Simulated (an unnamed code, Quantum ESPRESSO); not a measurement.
# HfO2 (Fm-3m): from the cell to the phonon bands, part 2 of 4

Aim: the phonon dispersion of HfO2 (Fm-3m), checked by a second program.

Quantum ESPRESSO 7.5; DFT LDA, scalar-relativistic, plane waves, JTH PAW pseudopotentials.

So far. Step 4 (Relaxation): Little changed from the start: no atom moved by 0.005 Å and no cell edge by 0.1 %. Step 5 (Ground state): The cell stands at 0.03 GPa, close enough for phonons. The relaxed cell has a = 4.978 Å (conventional setting).

### 6. Phonons on a q mesh

Linear response treats each wavevector in the unit cell, with no supercell; the 4×4×4 mesh fixes the range of the force constants to be had.

Contents of ph.in:

```
phonons
 &inputph
    prefix='x',
    outdir='./tmp',
    fildyn='x.dyn',
    tr2_ph=1.0d-18,
    epsil=.true.,
    ldisp=.true.,
    nq1=4,
    nq2=4,
    nq3=4,
 /
```

The run is started by

```bash
OMP_NUM_THREADS=1 mpirun -n 4 ph.x -nk 4 -in ph.in > ph.out
```

Numbers of over 12 decimals in the logs are rounded to 6 here.

Log:

```text
[banners, grids, parts of the stress and lines that vanish by symmetry left out]
[banner, memory and clock lines left out]
Program PHONON v.7.5

[...]
Exchange-correlation= PW
                           (   1   4   0   0   0   0   0)
[...]
(   8 q-points):
[...]
kinetic-energy cut-off    =      50.0000  Ry
     charge density cut-off    =     250.0000  Ry
     convergence threshold     =      1.0E-18
[...]
Exchange-correlation= PW
                           (   1   4   0   0   0   0   0)
[...]
q = (   0.0000000   0.0000000   0.0000000 )
     49 Sym.Ops. (with q -> -q+G )
     G cutoff =  560.4456  (  13851 G-vectors)     FFT grid: ( 36, 36, 36)
     G cutoff =  448.3565  (   9841 G-vectors)  smooth grid: ( 30, 30, 30)
     number of k points=    29
[...]
Mode symmetry, O_h (m-3m)  point group:
[...]
Dielectric constant
[...]
End of electric fields calculation
          Dielectric constant in cartesian axis
          (       5.303443564      -0.000000000      -0.000000000 )
          (      -0.000000000       5.303443564       0.000000000 )
          (      -0.000000000       0.000000000       5.303443564 )
          Effective charges (d Force / dE) in cartesian axis without acoustic sum rule applied (asr)
           atom    1  Hf    Mean Z*:        5.52898
      Ex  (        5.52898       -0.00000       -0.00000 )
      Ey  (       -0.00000        5.52898        0.00000 )
      Ez  (       -0.00000        0.00000        5.52898 )
           atom    2  O     Mean Z*:       -2.76527
      Ex  (       -2.76527       -0.00000        0.00000 )
      Ey  (       -0.00000       -2.76527        0.00000 )
      Ez  (       -0.00000        0.00000       -2.76527 )
           atom    3  O     Mean Z*:       -2.76527
      Ex  (       -2.76527       -0.00000       -0.00000 )
      Ey  (       -0.00000       -2.76527        0.00000 )
      Ez  (       -0.00000        0.00000       -2.76527 )
          Effective charges Sum: Mean:       -0.00157
[...]
Effective charges (d Force / dE) in cartesian axis with asr applied:
           atom    1  Hf    Mean Z*:        5.52950
[...]
atom    2  O     Mean Z*:       -2.76475
[...]
atom    3  O     Mean Z*:       -2.76475
[...]
Representation #   1 modes #   1   2   3
[...]
End of self-consistent calculation
     Convergence has been achieved
     Representation #   2 modes #   4   5   6
[...]
End of self-consistent calculation
     Convergence has been achieved
     Representation #   3 modes #   7   8   9
[...]
End of self-consistent calculation
     Convergence has been achieved
[...]
Dielectric constant in cartesian axis
          (       5.303443564      -0.000000000      -0.000000000 )
          (      -0.000000000       5.303443564       0.000000000 )
          (      -0.000000000       0.000000000       5.303443564 )
          Effective charges (d Force / dE) in cartesian axis without acoustic sum rule applied (asr)
           atom    1  Hf    Mean Z*:        5.52898
      Ex  (        5.52898       -0.00000       -0.00000 )
      Ey  (       -0.00000        5.52898        0.00000 )
      Ez  (       -0.00000        0.00000        5.52898 )
           atom    2  O     Mean Z*:       -2.76527
      Ex  (       -2.76527       -0.00000        0.00000 )
      Ey  (       -0.00000       -2.76527        0.00000 )
      Ez  (       -0.00000        0.00000       -2.76527 )
           atom    3  O     Mean Z*:       -2.76527
      Ex  (       -2.76527       -0.00000       -0.00000 )
      Ey  (       -0.00000       -2.76527        0.00000 )
      Ez  (       -0.00000        0.00000       -2.76527 )
          Effective charges Sum: Mean:       -0.00157
[...]
Effective charges (d Force / dE) in cartesian axis with asr applied:
           atom    1  Hf    Mean Z*:        5.52950
[...]
atom    2  O     Mean Z*:       -2.76475
[...]
atom    3  O     Mean Z*:       -2.76475
[...]
Effective charges (d P / du) in cartesian axis
[...]
q = (    0.000000000   0.000000000   0.000000000 )
[...]
freq (    1) =      -0.011711 [THz] =      -0.390653 [cm-1]
     freq (    2) =      -0.011711 [THz] =      -0.390653 [cm-1]
     freq (    3) =      -0.011711 [THz] =      -0.390653 [cm-1]
     freq (    4) =       8.021332 [THz] =     267.562835 [cm-1]
     freq (    5) =       8.021332 [THz] =     267.562835 [cm-1]
     freq (    6) =       8.021332 [THz] =     267.562835 [cm-1]
     freq (    7) =      18.239842 [THz] =     608.415639 [cm-1]
     freq (    8) =      18.239842 [THz] =     608.415639 [cm-1]
     freq (    9) =      18.239842 [THz] =     608.415639 [cm-1]
[...]
Mode symmetry, O_h (m-3m)  point group:
     freq (   1-   3) =         -0.4  [cm-1]   --> T_1u G_15  G_4- I
     freq (   4-   6) =        267.6  [cm-1]   --> T_1u G_15  G_4- I
     freq (   7-   9) =        608.4  [cm-1]   --> T_2g G_25' G_5+ R
[...]
Mode symmetry, C_3v (3m)   point group:
[...]
Representation #   1 mode #   1
[...]
End of self-consistent calculation
     Convergence has been achieved
     Representation #   2 mode #   2
[...]
Convergence has been achieved
     Representation #   3 mode #   3
[...]
Convergence has been achieved
     Representation #   4 modes #   4   5
[...]
Convergence has been achieved
     Representation #   5 modes #   6   7
[...]
Convergence has been achieved
     Representation #   6 modes #   8   9
[...]
Convergence has been achieved
[...]
q = (   -0.250000000   0.250000000  -0.250000000 )
[...]
freq (    1) =       2.512322 [THz] =      83.802040 [cm-1]
     freq (    2) =       2.512322 [THz] =      83.802040 [cm-1]
     freq (    3) =       4.633856 [THz] =     154.568802 [cm-1]
     freq (    4) =      10.423049 [THz] =     347.675497 [cm-1]
     freq (    5) =      10.423049 [THz] =     347.675497 [cm-1]
[...]
Mode symmetry, C_3v (3m)   point group:
     freq (   1-   2) =         83.8  [cm-1]   --> E    L_3
     freq (   3-   3) =        154.6  [cm-1]   --> A_1  L_1
     freq (   4-   5) =        347.7  [cm-1]   --> E    L_3
     freq (   6-   6) =        564.3  [cm-1]   --> A_1  L_1
     freq (   7-   8) =        583.3  [cm-1]   --> E    L_3
     freq (   9-   9) =        629.6  [cm-1]   --> A_1  L_1
[...]
Mode symmetry, D_3d (-3m)  point group:
[...]
Representation #   1 mode #   1
[...]
Convergence has been achieved
     Representation #   2 modes #   2   3
[...]
Convergence has been achieved
[...]
Convergence has been achieved
[...]
Convergence has been achieved
[...]
Convergence has been achieved
[...]
q = (    0.500000000  -0.500000000   0.500000000 )
[...]
Mode symmetry, D_3d (-3m)  point group:
     freq (   1-   2) =         98.6  [cm-1]   --> E_u  L_3'
     freq (   3-   3) =        206.7  [cm-1]   --> A_2u L_2'
     freq (   4-   5) =        429.5  [cm-1]   --> E_u  L_3'
     freq (   6-   6) =        524.9  [cm-1]   --> A_2u L_2'
     freq (   7-   8) =        542.4  [cm-1]   --> E_g  L_3
     freq (   9-   9) =        612.3  [cm-1]   --> A_1g L_1
[...]
Mode symmetry, C_4v (4mm)  point group:
[...]
q = (    0.000000000   0.500000000   0.000000000 )
[...]
Mode symmetry, C_4v (4mm)  point group:
     freq (   1-   2) =         82.6  [cm-1]   --> E    G_5 D_5
     freq (   3-   3) =        204.7  [cm-1]   --> A_1  G_1 D_1
     freq (   4-   5) =        281.0  [cm-1]   --> E    G_5 D_5
     freq (   6-   6) =        459.2  [cm-1]   --> B_2  G_4 D_2'
     freq (   7-   8) =        602.6  [cm-1]   --> E    G_5 D_5
     freq (   9-   9) =        679.4  [cm-1]   --> A_1  G_1 D_1
[...]
Mode symmetry, C_s (m)     point group:
[...]
q = (    0.750000000  -0.250000000   0.750000000 )
[...]
Mode symmetry, C_s (m)     point group:
     freq (   1-   1) =        103.5  [cm-1]   --> A''
     freq (   2-   2) =        137.9  [cm-1]   --> A'
     freq (   3-   3) =        204.8  [cm-1]   --> A'
     freq (   4-   4) =        291.0  [cm-1]   --> A'
     freq (   5-   5) =        367.9  [cm-1]   --> A'
     freq (   6-   6) =        377.2  [cm-1]   --> A''
     freq (   7-   7) =        570.2  [cm-1]   --> A''
     freq (   8-   8) =        594.9  [cm-1]   --> A'
     freq (   9-   9) =        681.4  [cm-1]   --> A'
[...]
Mode symmetry, C_2v (mm2)  point group:
[...]
q = (    0.500000000   0.000000000   0.500000000 )
[...]
Mode symmetry, C_2v (mm2)  point group:
     freq (   1-   1) =        100.1  [cm-1]   --> B_1  D_3  S_3
     freq (   2-   2) =        128.1  [cm-1]   --> B_2  D_4  S_4
     freq (   3-   3) =        200.5  [cm-1]   --> A_1  D_1  S_1
     freq (   4-   4) =        251.0  [cm-1]   --> B_2  D_4  S_4
     freq (   5-   5) =        449.6  [cm-1]   --> B_2  D_4  S_4
     freq (   6-   6) =        481.5  [cm-1]   --> B_1  D_3  S_3
     freq (   7-   7) =        504.9  [cm-1]   --> A_2  D_2  S_2
     freq (   8-   8) =        610.4  [cm-1]   --> A_1  D_1  S_1
     freq (   9-   9) =        655.7  [cm-1]   --> A_1  D_1  S_1
[...]
Mode symmetry, D_4h(4/mmm) point group:
[...]
Convergence has been achieved
[...]
q = (    0.000000000  -1.000000000   0.000000000 )
[...]
freq (    8) =      17.632304 [THz] =     588.150363 [cm-1]
     freq (    9) =      21.529768 [THz] =     718.155743 [cm-1]
[...]
Mode symmetry, D_4h(4/mmm) point group:
     freq (   1-   1) =       -202.0  [cm-1]   --> B_1u X_2' M_2'
     freq (   2-   3) =        109.4  [cm-1]   --> E_u  X_5' M_5'
     freq (   4-   4) =        264.0  [cm-1]   --> A_2u X_4' M_4'
     freq (   5-   6) =        334.2  [cm-1]   --> E_g  X_5  M_5
     freq (   7-   8) =        588.2  [cm-1]   --> E_u  X_5' M_5'
     freq (   9-   9) =        718.2  [cm-1]   --> A_1g X_1  M_1
[...]
Mode symmetry, D_2d (-42m) point group:
[...]
Convergence has been achieved
[...]
Convergence has been achieved
[...]
Convergence has been achieved
     Representation #   4 mode #   4
[...]
Convergence has been achieved
     Representation #   5 mode #   5
[...]
Convergence has been achieved
     Representation #   6 modes #   6   7
[...]
End of self-consistent calculation
     Convergence has been achieved
     Representation #   7 modes #   8   9
[...]
End of self-consistent calculation
     Convergence has been achieved
[...]
q = (   -0.500000000  -1.000000000   0.000000000 )
[...]
freq (    1) =       3.022054 [THz] =     100.804875 [cm-1]
     freq (    2) =       3.402744 [THz] =     113.503314 [cm-1]
     freq (    3) =       5.876537 [THz] =     196.020168 [cm-1]
     freq (    4) =       5.876537 [THz] =     196.020168 [cm-1]
[...]
freq (    8) =      18.860862 [THz] =     629.130648 [cm-1]
     freq (    9) =      20.716806 [THz] =     691.038254 [cm-1]
[...]
Mode symmetry, D_2d (-42m) point group:
     freq (   1-   1) =        100.8  [cm-1]   --> A_2  X_4  W_2'
     freq (   2-   2) =        113.5  [cm-1]   --> B_2  X_3  W_2
     freq (   3-   4) =        196.0  [cm-1]   --> E    X_5  W_3
     freq (   5-   5) =        267.5  [cm-1]   --> B_1  X_2  W_1'
     freq (   6-   7) =        489.9  [cm-1]   --> E    X_5  W_3
     freq (   8-   8) =        629.1  [cm-1]   --> B_2  X_3  W_2
     freq (   9-   9) =        691.0  [cm-1]   --> A_1  X_1  W_1
```

This step gave:

- miss of the charge sum rule: 0.001560 e
- largest acoustic frequency at the zone centre before the sum rule: -0.39 cm⁻¹
- highest optical zone-centre mode (no LO-TO term): 608.4 cm⁻¹
- lowest optical zone-centre mode: 267.6 cm⁻¹
- mean high-frequency dielectric constant: 5.303
- largest Born charge in size (third of the trace): 5.529 e
- lowest mode on the q mesh (acoustic ones at the zone centre apart): -202.0 cm⁻¹

Frequencies (cm⁻¹) at each irreducible wavevector; negative means imaginary. Frequencies by wavevector:

| q (fractions) | star | mode 1 | mode 2 | mode 3 | mode 4 | mode 5 | mode 6 | mode 7 | mode 8 | mode 9 |
| --- | --- | --- | --- | --- | --- | --- | --- | --- | --- | --- |
| 0 0 0 | 1 | -0.39 | -0.39 | -0.39 | 267.6 | 267.6 | 267.6 | 608.4 | 608.4 | 608.4 |
| 0 0 0.25 | 8 | 83.8 | 83.8 | 154.6 | 347.7 | 347.7 | 564.3 | 583.2 | 583.2 | 629.6 |
| 0 0 -0.5 | 4 | 98.62 | 98.62 | 206.7 | 429.5 | 429.5 | 524.9 | 542.4 | 542.4 | 612.3 |
| 0 0.25 0.25 | 6 | 82.56 | 82.56 | 204.7 | 281 | 281 | 459.2 | 602.6 | 602.6 | 679.4 |
| 0 0.25 -0.5 | 24 | 103.5 | 137.9 | 204.8 | 291 | 367.9 | 377.2 | 570.2 | 594.9 | 681.4 |
| 0 0.25 -0.25 | 12 | 100.1 | 128.1 | 200.5 | 251 | 449.6 | 481.5 | 504.9 | 610.4 | 655.7 |
| 0 -0.5 -0.5 | 3 | -202 | 109.5 | 109.5 | 264 | 334.2 | 334.2 | 588.1 | 588.1 | 718.2 |
| 0.25 -0.5 -0.25 | 6 | 100.8 | 113.5 | 196 | 196 | 267.5 | 489.9 | 489.9 | 629.1 | 691 |

Born charge (rows field, columns displacement), before the sum rule (e), principal values of the symmetric part by kind of site:

| atom | atoms with these values | low | middle | high | mean |
| --- | --- | --- | --- | --- | --- |
| Hf1 | 1 | 5.53 | 5.53 | 5.53 | 5.53 |
| O2 | 2 | -2.77 | -2.77 | -2.77 | -2.77 |

In full for Hf1:

```
5.53 0.00 0.00
0.00 5.53 0.00
0.00 0.00 5.53
```

High-frequency dielectric tensor:

```
5.30 0.00 0.00
0.00 5.30 0.00
0.00 0.00 5.30
```

The acoustic modes at Γ come out as far as 0.4 cm⁻¹ from zero, where they should vanish, a small numerical error; the Born charges miss their sum rule by 0.0016 e, which is good.

### 7. Force constants in real space

The dynamical matrices of the mesh are Fourier-transformed to force constants in real space, after the long-range dipole part is taken out.

Contents of q2r.in:

```
 &input
    fildyn='x.dyn',
    zasr='simple',
    flfrc='x.fc',
 /
```

The run is started by

```bash
q2r.x < q2r.in > q2r.out
```

Log:

```text
[banners, grids, parts of the stress and lines that vanish by symmetry left out]
[banner, memory and clock lines left out]
Program Q2R v.7.5

  reading grid info from file x.dyn0

  reading force constants from file x.dyn1
 macroscopic fields = T
   5.30344  -0.00000  -0.00000
  -0.00000   5.30344   0.00000
[...]
na=            1
[...]
na=            2
[...]
na=            3
[...]
-0.00000  -2.76527   0.00000
  -0.00000   0.00000  -2.76527
  alpha Ewald:    2.241782
  nqs=            1
 q=   0.00000000  0.00000000  0.00000000
  reading force constants from file x.dyn2
  alpha Ewald:    2.241782
  nqs=            8
 q=  -0.25000000  0.25000000 -0.25000000
[...]
reading force constants from file x.dyn7
  alpha Ewald:    2.241782
  nqs=            3
[...]
reading force constants from file x.dyn8
  alpha Ewald:    2.241782
  nqs=            6
[...]
q=  -1.00000000 -0.50000000  0.00000000
 q=   0.00000000 -0.50000000 -1.00000000

      q-space grid ok, #points =   64

      fft-check success (sum of imaginary terms < 10^-12)
```

### 8. Interpolated phonon bands

From the force constants any wavevector is cheap; points of the mesh come back as solved, but for the sum rule and, in polar crystals, the LO-TO term at Γ; the rest is interpolation.

Contents of matdyn.in:

```
 &input
    asr='simple',
    flfrc='x.fc',
    flfrq='x.freq',
    flvec='x.modes',
    q_in_band_form=.true.,
    q_in_cryst_coord=.true.,
 /
8
  0.0000000   0.0000000   0.0000000  12  ! GAMMA
  0.0000000   0.5000000   0.5000000  12  ! X
  0.0000000   0.6250000   0.3750000   1  ! U
 -0.3750000   0.3750000  -0.0000000  12  ! K
  0.0000000   0.0000000   0.0000000  12  ! GAMMA
 -0.0000000   0.5000000  -0.0000000  12  ! L
 -0.2500000   0.5000000   0.2500000  12  ! W
  0.0000000   0.5000000   0.5000000   1  ! X
```

The run is started by

```bash
matdyn.x -in matdyn.in > matdyn.out
```

Log:

```text
[banner, memory and clock lines left out]
Program MATDYN v.7.5

 mass for atomic type   1 not given; uses mass from file x.fc
 mass for atomic type   2 not given; uses mass from file x.fc
```

This step gave:

* lowest frequency on the path: -202.0 cm⁻¹

Matdyn.x, sum rule simple. Phonon branches along the path, in cm⁻¹:

| point | branch 1 | branch 2 | branch 3 | branch 4 | branch 5 | branch 6 | branch 7 | branch 8 | branch 9 |
| --- | --- | --- | --- | --- | --- | --- | --- | --- | --- |
| Γ | 0 | 0 | 0 | 268 | 268 | 608 | 608 | 608 | 641 |
| X | -202 | 109 | 109 | 264 | 334 | 334 | 588 | 588 | 718 |
| U | 46 | 105 | 162 | 228 | 352 | 397 | 562 | 598 | 698 |
| jump to K | 46 | 105 | 162 | 228 | 352 | 397 | 562 | 598 | 698 |
| Γ | 0 | 0 | 0 | 268 | 268 | 608 | 608 | 608 | 641 |
| L | 99 | 99 | 207 | 430 | 430 | 525 | 542 | 542 | 612 |
| W | 101 | 114 | 196 | 196 | 268 | 490 | 490 | 629 | 691 |
| X | -202 | 109 | 109 | 264 | 334 | 334 | 588 | 588 | 718 |

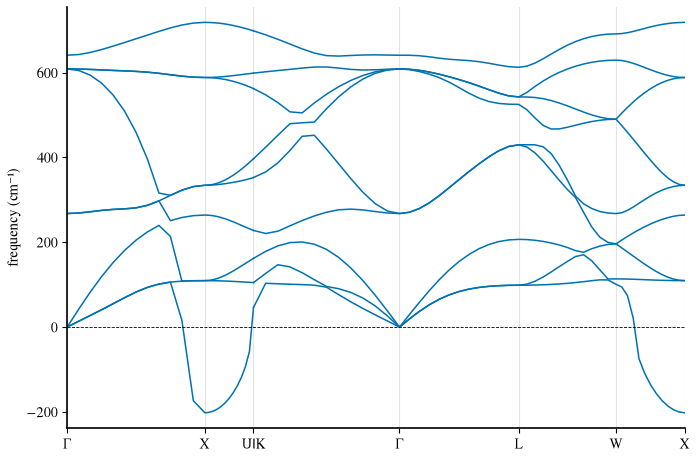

Phonon branches along the path.

The path dips to 202i cm⁻¹.

### 9. Density of states

Sums over the zone need many more wavevectors than were solved, so the interpolation is sampled on a dense mesh.

Contents of matdyn.in:

```
 &input
    asr='simple',
    flfrc='x.fc',
    dos=.true.,
    fldos='x.dos',
    nk1=16,
    nk2=16,
    nk3=16,
    deltaE=1.0,
 /
```

The run is started by

```bash
matdyn.x -in matdyn.in > matdyn.out
```

Log:

```text
[banner, memory and clock lines left out]
Program MATDYN v.7.5

 mass for atomic type   1 not given; uses mass from file x.fc
 mass for atomic type   2 not given; uses mass from file x.fc
```

Numbers from this step:

```
share of modes beyond 3i cm⁻¹ on the dense interpolated mesh : 0.0068
```

The phonon density of states has structure finer than the step of the table below, so its rows give means over 50 cm⁻¹, whole bins alone (the curve runs from -202 to 716 cm⁻¹). Peaks (cm⁻¹: height): total 104.0: 0.0693, 200.0: 0.0313, 284.0: 0.0173, 602.0: 0.0499, 644.0: 0.0160; Hf 104.0: 0.0677, 200.0: 0.0286; O 284.0: 0.0158, 602.0: 0.0499, 644.0: 0.0149.

Tetrahedra. The phonon density of states by wavenumber; means over each step; values in 1/cm⁻¹/cell:

| wavenumber (cm⁻¹) | total | Hf | O |
| --- | --- | --- | --- |
| -150 | 3.0e-4 | 2.8e-6 | 3.0e-4 |
| -100 | 3.2e-4 | 1.6e-5 | 3.1e-4 |
| -50 | 3.6e-4 | 5.1e-5 | 3.1e-4 |
| 0 | 5.1e-4 | 1.6e-4 | 3.5e-4 |
| 50 | 0.00322 | 0.00260 | 6.1e-4 |
| 100 | 0.0284 | 0.0270 | 0.00145 |
| 150 | 0.0116 | 0.00988 | 0.00170 |
| 200 | 0.0156 | 0.0139 | 0.00171 |
| 250 | 0.00780 | 0.00425 | 0.00355 |
| 300 | 0.0142 | 8.9e-4 | 0.0133 |
| 350 | 0.0115 | 3.7e-4 | 0.0111 |
| 400 | 0.0102 | 2.0e-4 | 0.0100 |
| 450 | 0.00995 | 1.2e-4 | 0.00984 |
| 500 | 0.00666 | 4.8e-5 | 0.00661 |
| 550 | 0.0138 | 1.1e-5 | 0.0138 |
| 600 | 0.0255 | 3.4e-5 | 0.0255 |
| 650 | 0.0117 | 4.6e-4 | 0.0113 |

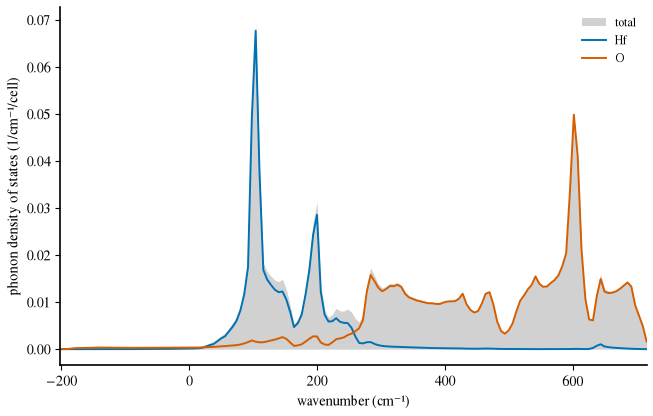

Phonon density of states, plotted against wavenumber.

(Part 2 of 4 ends here.)

[Host names and launcher messages were left out of these logs when they were recorded.]

[Logs are printed without paths, hosts, clocks, repeated set-up lines and the standing remarks that a program may print on its own settings, such as how far it seeks lower states.]

[Hosts, paths, dates, database ids (printed as entryN), source tags and the programs' standing remarks are cut or masked in the printed files.]
